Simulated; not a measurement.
System: Rb2LuO2, space group I4/mmm, 5 atoms in the cell.

```
Lu O Rb
1.0
     0.00000    4.18612    0.00000
     4.18612    0.00000    0.00000
     2.09306    2.09306   -7.20056
Lu O Rb
1 2 2
Cartesian
  0.0000 0.0000 0.0000
  2.0931 2.0931 -5.2031
  4.1861 4.1861 -1.9974
  2.0931 2.0931 -2.4050
  4.1861 4.1861 -4.7956
```

DFT with r2SCAN, PAW plane waves, no spin polarisation, 6×6×4 k mesh, 500 eV cutoff.

What will the band structure and density of states look like? The path is Γ–X–P–N–Γ–M–S.

A metal: 1 band crosses the Fermi level along this path. At Γ the nearest levels lie 0.54 eV below and 1.38 eV above the Fermi level. The density of states at the Fermi level isn't well fixed here: it changes fast, and within 0.3 eV it runs from 0.92 to 4.9 per eV and cell.

The structure was built from a prototype or by substitution, so it need not be a known phase. The electron count is odd and the run has no spin polarisation, so a magnetic state may lie lower. The atoms aren't at rest in this cell (largest force 0.6 eV/Å), so the relaxed material can differ. Spin-orbit coupling is left out, which matters for Lu.

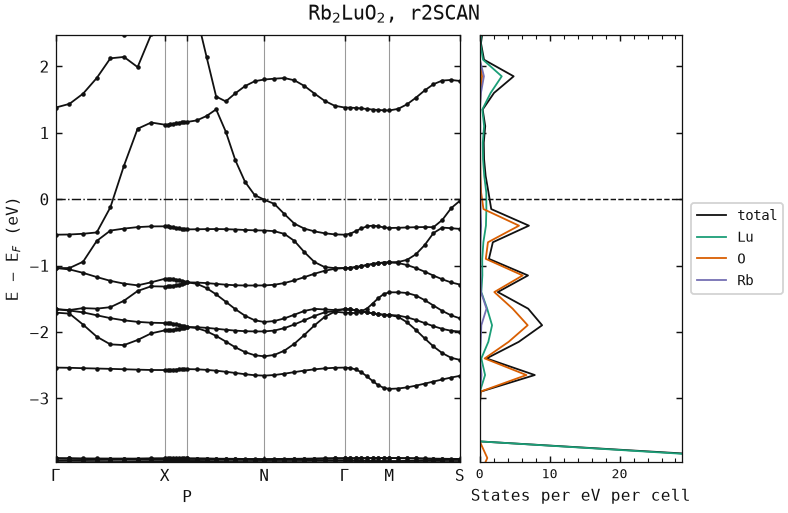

Band structure and density of states. Energies are counted from the Fermi level. The path runs straight from each named point to the next. The partial curves are projected on Löwdin-orthogonalised atomic shells.

Time and hardware: the run behind this (5 atoms in its input) needed 93 s of wall time on one thread (processor not recorded). The program was a development build.
